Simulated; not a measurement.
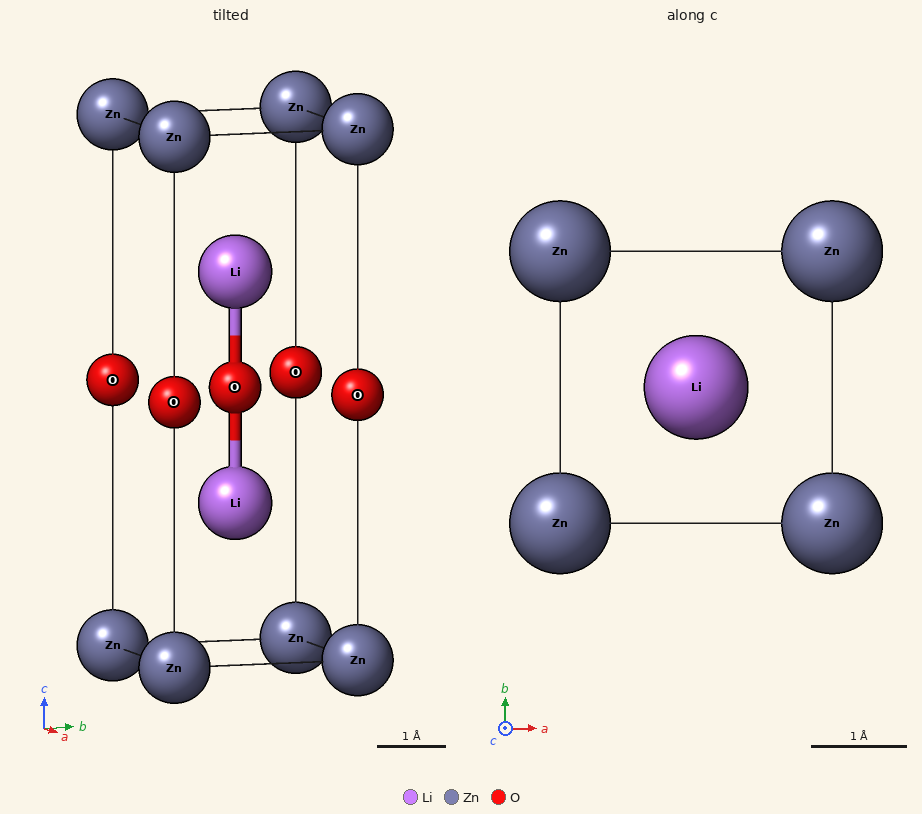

An orthographic ball-and-stick view of the structure, slightly off an axis and along the c axis. The lines enclose the conventional unit cell; boundary atoms appear with their images. Cell: a = 2.86 Å, b = 2.86 Å, c = 7.93 Å, α = 90.00°, β = 90.00°, γ = 90.00°.

The structure was taken from a random cell made by a generator, so it need not be a real form of the compound. Earlier steps of the study, as a rule a relaxation of our own, may have changed the cell and positions, so they can lie some per cent off the listed ones. The program was used for an electronic-structure calculation on it.

Q: Caption:

A: The stoichiometry is Li2ZnO2. Symmetry: P4/mmm (No. 123), primitive tetragonal lattice. In the cell are 2 Li, 1 Zn, 2 O, which makes 1 formula unit. About every Li there is one O at about 1.7 Å. O takes two kinds of site: 1b with no bonds drawn; 1d with two Li in a linear arrangement at about 1.7 Å. The bonds build separate Li2O groups; some O and Zn atoms get no bond from the drawing's distance rule.

Results below were computed with DFT PBE, scalar-relativistic, plane waves, PAW; the settings were a cutoff energy of 420 eV, 14×14×6 k-mesh, Gaussian smearing of 0.1 eV, no spin polarisation.

Q: What does the calculation say: metal or gapped?

A: A metal: bands cross the Fermi level.

Q: What are the atomic charges by Bader's partition?

A: Li +0.87 e; Zn -0.69 e; O -0.57 to -0.48 e.

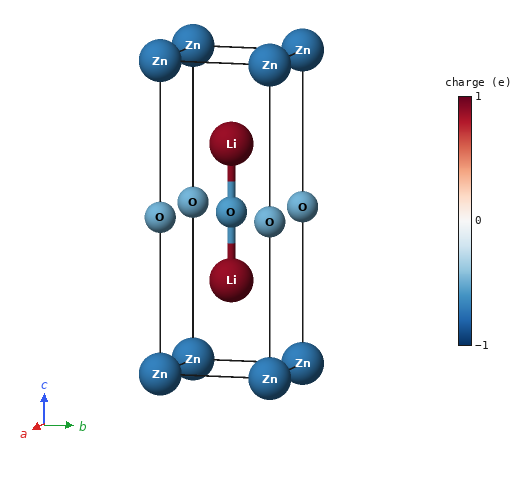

The atoms coloured by those charges. The run's cell of 5 atoms is drawn.

Q: Does the calculation find this structure at rest?

A: Yes. All forces vanish to within 0.01 eV/Å. The pressure is 0.0 GPa, close to zero.

Timing: the PBE single point behind this (5 atoms in its input) took 35 s of wall time on one thread of Intel Xeon 6975P-C (Granite Rapids), with a peak memory of 0.57 GiB. Command: `dft run input.yaml --threads 1 --pin off --max-ram 2560MiB --backend cpu --events-out ev --progress --plain --runs-dir out`. The host was shared, so the time is rough. The program was a development build.
